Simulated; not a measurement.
## Li2Zn3S: single-point calculation

- system: Li2Zn3S (P6/mmm, 12 atoms in the cell)
- method: DFT PBE, scalar-relativistic, plane waves, PAW, no spin polarisation

The structure was made by a generator, so it may or may not be a known phase.

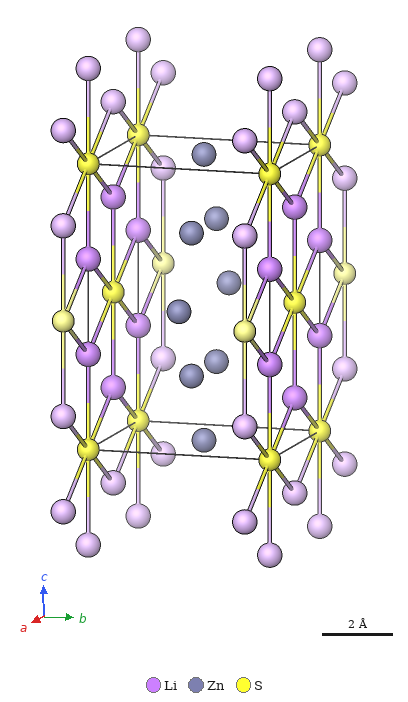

Figure 1. The structure as given in the input (ball-and-stick view of the cell of the calculation, seen slightly off an axis; neighbours outside the cell are drawn fainter).

**Input file**
```yaml
crystal:
  lattice:
    - [-2.4103659456, 4.1748762826, 0.0]
    - [0.0, 0.0, 5.4628379381]
    - [7.2310978367, 4.1748762826, 0.0]
  atoms:
    - { symbol: Li, position: [0.5, 0.0, 0.1666666667] }
    - { symbol: Li, position: [1.0, 0.0, 0.6666666667] }
    - { symbol: Li, position: [1.0, 0.0, 0.3333333333] }
    - { symbol: Li, position: [0.5, 0.0, 0.8333333333] }
    - { symbol: Zn, position: [0.75, 0.5, 0.25] }
    - { symbol: Zn, position: [0.25, 0.5, 0.75] }
    - { symbol: Zn, position: [0.25, 0.5, 0.25] }
    - { symbol: Zn, position: [0.75, 0.5, 0.75] }
    - { symbol: Zn, position: [1.0, 0.5, 0.5] }
    - { symbol: Zn, position: [0.5, 0.5, 0.0] }
    - { symbol: S, position: [0.5, 0.0, 0.5] }
    - { symbol: S, position: [0.0, 0.0, 0.0] }
basis:
  ecutwfc: 420
kpoints:
  mp_grid: { grid: [4, 4, 4] }
hamiltonian:
  xc: pbe
scf:
  occupations: { method: gaussian, width: 0.2 }
  lower_state_search: "off"
output:
  forces: true
  stress: true
  eigenvalues: true
```

Run on 1 thread of Arm Neoverse V2, 24 GiB of memory available, shared host.

Launched with:
```bash
dft run input.yaml --threads 1 --pin off --max-ram 2048MiB --backend cpu --events-out ev --progress --plain --runs-dir out
```

**What the program printed**
```
Engine: dft, aarch64-unknown-linux-gnu
Pseudopotentials: kind: paw
Pseudopotential: Li, paw, valence charge 3, recommended cutoff 420 eV (normal), Li.paw
Pseudopotential: Zn, paw, valence charge 12, recommended cutoff 420 eV (normal), Zn.paw
Pseudopotential: S, paw, valence charge 6, recommended cutoff 420 eV (normal), S.paw
Functional definition: PBE
  parameter kappa = 0.804
  parameter beta = 0.06672455060314922
  exchange = pbe_x(kappa = kappa, mu = beta*pi^2/3)
  correlation = pbe_c(beta = beta)
Crystal: 12 atoms, lattice volume = 219.890 Å³
Basis set: ecut = 420 eV, 4293 PW (Γ), exchange–correlation on 72×80×120 points (8 copies of the dense FFT grid, shifted against one another)
Bands: 60, of which v1, the nominal top of the filled ones, is band 48 counted from 1 (47 counted from 0)
Symmetry: 16 space group operations
Space group: P6/mmm (ITA 191), of the structure as read, at distance tolerance 6.0e-5 Å
k-points: 27 of 64
Non-local potential: Li, projectors of the file, l = 0: 3, l = 1: 2, l = 2: 1
Non-local potential: Zn, projectors of the file, l = 0: 2, l = 1: 2, l = 2: 3, l = 3: 1
Non-local potential: S, projectors of the file, l = 0: 2, l = 1: 2, l = 2: 2
PAW form: soft (Blöchl's): semilocal exchange-correlation on the pseudo side does not see the compensation charge
PAW one-centre angular grid: Li, 110 points (default); XC on 64 Gauss nodes
PAW one-centre angular grid: Zn, 590 points (default); XC on 64 Gauss nodes
PAW one-centre angular grid: S, 110 points (default); XC on 64 Gauss nodes
Initial density: superposition of atomic densities (neutral atoms: chi_scale 0, normalization atom), corrected by the library's trained network
Initial wavefunctions: pseudopotential atomic-orbital guess
Functional: x = pbe(κ = 0.804, μ = 0.2195149727645171), c = pbe(β = 0.06672455060314922)
SCF iter   1: F=—  HF=-22538.660070 eV  |F-HF|=—  |Δ(HF+E_count)|=         —  Δρ=4.32e-3  dr2=8.30e-2  ethr=1.77e-3  ⟨swp⟩=11.2  Hψ=7909  notcnv=0
preconditioner: auto → Kerker (q_TF=auto, 2.376 Å⁻¹)  [metal: Δε(μ)=0.028 eV  Ē_g=9.456 eV  σ=0.200 eV  W_gap=0.08  n_scr=48 (ndim 8)  ℏωp=23.5 eV  f_vac=0.000  D(μ)=5.20/eV (n_scr^D=36)]
SCF iter   2: F=—  HF=-22538.643863 eV  |F-HF|=—  |Δ(HF+E_count)|=   1.62e-2  Δρ=2.11e-3  dr2=2.12e-2  ethr=8.65e-5  ⟨swp⟩=1.6  Hψ=1888  notcnv=0
SCF iter   3: F=—  HF=-22538.639935 eV  |F-HF|=—  |Δ(HF+E_count)|=   3.93e-3  Δρ=9.84e-4  dr2=3.19e-3  ethr=2.21e-5  ⟨swp⟩=2.9  Hψ=2804  notcnv=0
SCF iter   4: F=—  HF=-22538.639928 eV  |F-HF|=—  |Δ(HF+E_count)|=   6.68e-6  Δρ=1.04e-3  dr2=2.09e-3  ethr=3.32e-6  ⟨swp⟩=2.0  Hψ=2583  notcnv=0
SCF iter   5: F=—  HF=-22538.639040 eV  |F-HF|=—  |Δ(HF+E_count)|=   8.89e-4  Δρ=1.77e-4  dr2=1.50e-4  ethr=2.18e-6  ⟨swp⟩=2.0  Hψ=2576  notcnv=0
SCF iter   6: F=—  HF=-22538.639016 eV  |F-HF|=—  |Δ(HF+E_count)|=   2.33e-5  Δρ=8.65e-5  dr2=3.14e-5  ethr=1.56e-7  ⟨swp⟩=2.2  Hψ=2649  notcnv=0
SCF iter   7: F=—  HF=-22538.639210 eV  |F-HF|=—  |Δ(HF+E_count)|=   1.94e-4  Δρ=4.71e-5  dr2=4.43e-6  ethr=3.27e-8  ⟨swp⟩=2.0  Hψ=2693  notcnv=0
SCF iter   8: F=—  HF=-22538.639210 eV  |F-HF|=—  |Δ(HF+E_count)|=   1.96e-7  Δρ=3.48e-5  dr2=1.73e-6  ethr=4.62e-9  ⟨swp⟩=2.0  Hψ=2658  notcnv=0
SCF iter   9: F=—  HF=-22538.639209 eV  |F-HF|=—  |Δ(HF+E_count)|=   6.61e-7  Δρ=1.10e-5  dr2=2.48e-7  ethr=1.80e-9  ⟨swp⟩=2.0  Hψ=2558  notcnv=0
SCF iter  10: F=-22538.639209 eV  HF=-22538.639209 eV  |F-HF|=7.49e-9  |Δ(HF+E_count)|=   1.22e-7  Δρ=2.17e-6  dr2=1.41e-8  ethr=1.04e-10  ⟨swp⟩=9.6  Hψ=6953  notcnv=0
SCF 1 converged in 10 iterations: F = -22538.639209 eV  dr2 = 1.41e-8
  greatest PAW one-centre occupation: 1.000 electrons in one spin orbital (limit 2), on the Li atom at site 3 (counted from 0), in its partial waves of l = 0
```

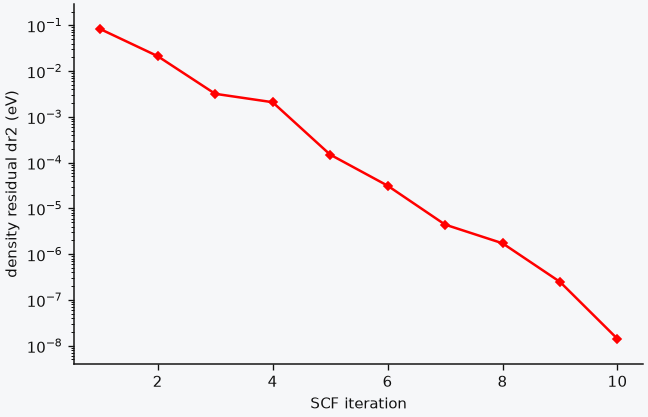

Figure 2. Convergence of the self-consistent field: density residual dr2 against the SCF iteration. The residual falls at every step.

```
SCF converged after 10 iterations
Free energy (F): -22538.639209 eV
Harris-Foulkes:  -22538.639209 eV  (|F-HF|=7.49e-9)
Internal energy: -22538.534041 eV  (E = F + TS)
E sigma→0 (E₀):  -22538.586625 eV
Entropy (-TS):   -0.105169 eV (-8.764 meV/atom)
Fermi energy:    6.010072 eV
--- Per-component energies (eV) ---
  E_band       = -396.388119
  E_kinetic    = 1078.885413
  E_local      = -13558.951900  (includes V_loc(G=0)·N_el)
  E_nonlocal   = 3581.422493
  E_hartree    = 5720.641403
  E_xc         = -1060.173780
  E_vxc        = -540.865921  (∫ρ·V_xc dr)
  E_paw        = -12225.583378  (= ΣΔE_a)
  E_vpaw       = -2398.162001  (= ΣTr[D̂ρ^β])
  E_aug_tail   = -0.001998  (compensation charges beyond the density's cutoff)
  E_ewald      = -6074.772293
  E_smearing   = -0.105169  (= −TS)
  E_closure    = -0.000000  (closes the sum)
  Σ components = -22538.639209   (vs F -22538.639209, Δ=0.00e0)
--- Forces (eV/Å), atoms counted from 1 ---
  atom   1  Li     0.00520001     0.00300223     0.00000000
  atom   2  Li     0.00520001     0.00300223     0.00000000
  atom   3  Li    -0.00520001    -0.00300223    -0.00000000
  atom   4  Li    -0.00520001    -0.00300223    -0.00000000
  atom   5  Zn     0.00000000    -0.00000000    -0.00000000
  atom   6  Zn     0.00000000    -0.00000000    -0.00000000
  atom   7  Zn     0.00000000    -0.00000000     0.00000000
  atom   8  Zn     0.00000000    -0.00000000     0.00000000
  atom   9  Zn     0.00000000     0.00000000    -0.00000000
  atom  10  Zn     0.00000000     0.00000000    -0.00000000
  atom  11  S      0.00000000     0.00000000     0.00000000
  atom  12  S     -0.00000000    -0.00000000     0.00000000
  max |Σ_I F_I| component: 1.73e-18 eV/Å
--- Stress (GPa, compression-positive) ---
        0.002910       0.093833       0.000000
        0.093833      -0.105439      -0.000000
        0.000000       0.000000      -0.230018
  P = ⅓ Tr σ = -0.1108 GPa (-1.108 kbar)
--- Band table (eV; the first three rows and the last of 27) ---
  k-point 0: bands = ["-41.0991", "-41.0909", "-41.0828", "-41.0746", "-6.3788", "-6.2552", "-3.4409", "-2.8191", "-2.5288", "-2.5232", "-2.3619", "-2.2465", "-2.1189", "-2.0778", "-1.8900", "-1.8852", "-1.8809", "-1.8388", "-1.7751", "-1.7551", "-1.7362", "-1.6817", "-1.6656", "-1.6204", "-1.5582", "-1.4220", "-1.4158", "-1.3147", "-1.3110", "-1.2467", "-1.2233", "-1.2185", "-1.1933", "-1.1865", "-1.1798", "-0.8249", "-0.7052", "-0.3298", "0.9949", "2.4095", "2.6136", "3.1737", "3.1797", "3.3333", "3.6237", "4.6072", "5.5305", "5.9347", "6.4155", "6.6601", "6.8998", "6.9002", "8.0734", "8.0758", "8.1720", "8.2720", "9.0515", "10.4317", "11.1258", "11.1259"]
  k-point 1: bands = ["-41.0983", "-41.0929", "-41.0808", "-41.0754", "-6.3610", "-6.2736", "-3.3639", "-2.9188", "-2.5167", "-2.4681", "-2.3769", "-2.3346", "-2.1655", "-2.0656", "-2.0482", "-1.8856", "-1.8591", "-1.8534", "-1.8534", "-1.7050", "-1.6865", "-1.5892", "-1.5861", "-1.5138", "-1.4739", "-1.4365", "-1.4261", "-1.3305", "-1.2718", "-1.2531", "-1.2454", "-1.2441", "-1.2302", "-1.1913", "-1.1647", "-0.7935", "-0.7788", "-0.4858", "1.4161", "2.5386", "2.6800", "3.0025", "3.0715", "3.3571", "3.3732", "4.0446", "5.8069", "6.1250", "6.4764", "6.5568", "6.8240", "7.1828", "8.0690", "8.3883", "8.4243", "8.5480", "8.9236", "10.4822", "10.5533", "10.6037"]
  k-point 2: bands = ["-41.0960", "-41.0960", "-41.0777", "-41.0777", "-6.3176", "-6.3176", "-3.1570", "-3.1570", "-2.4764", "-2.4764", "-2.3087", "-2.3087", "-2.2595", "-2.2595", "-1.9656", "-1.9656", "-1.8817", "-1.8817", "-1.7972", "-1.7972", "-1.4984", "-1.4984", "-1.4433", "-1.4433", "-1.4242", "-1.4242", "-1.4108", "-1.4108", "-1.3845", "-1.3845", "-1.2403", "-1.2403", "-1.2052", "-1.2052", "-0.9734", "-0.9734", "-0.6856", "-0.6856", "2.2902", "2.2902", "2.8586", "2.8586", "2.8924", "2.8924", "3.5329", "3.5329", "6.2547", "6.2547", "6.6392", "6.6392", "6.6445", "6.6445", "8.5744", "8.5744", "9.2111", "9.2111", "9.2864", "9.2864", "9.6803", "9.6803"]
  k-point 26: bands = ["-41.0909", "-41.0909", "-41.0828", "-41.0828", "-6.2325", "-6.2325", "-2.8102", "-2.8102", "-2.2422", "-2.2422", "-2.1104", "-2.1104", "-1.9014", "-1.9014", "-1.8485", "-1.8485", "-1.7524", "-1.7524", "-1.7381", "-1.7381", "-1.7241", "-1.7241", "-1.6752", "-1.6752", "-1.6731", "-1.6731", "-1.6414", "-1.6414", "-1.5540", "-1.5540", "-1.3018", "-1.3018", "-1.2412", "-1.2412", "-1.1699", "-1.1699", "0.0386", "0.0386", "0.5721", "0.5721", "1.8894", "1.8894", "2.8359", "2.8359", "3.8776", "3.8776", "5.5970", "5.5970", "6.3691", "6.3691", "7.1788", "7.1788", "7.6472", "7.6472", "10.4018", "10.4018", "11.6305", "11.6305", "12.4012", "12.4012"]
```

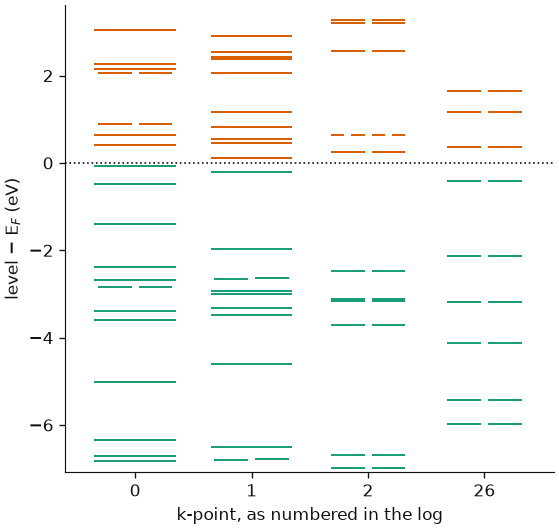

Figure 3. Kohn–Sham levels near the Fermi level (dotted) at the few k-points that the log prints; levels within 0.02 eV of each other stand side by side. The system is metallic on the full mesh.

**Key numbers**

| quantity | value |
| --- | --- |
| outcome | converged |
| space group (tolerance 0.01 Å) | P6/mmm (191) |
| electrons treated | 96 |
| free energy | −22538.6392 eV |
| Fermi energy | 6.010 eV |
| gap on the k-point mesh | none (metallic) |
| pressure | −0.11 GPa |
| largest force (length of the vector) | 0.006 eV/Å |
| wall time | 24 s |
| peak memory | 0.59 GiB |
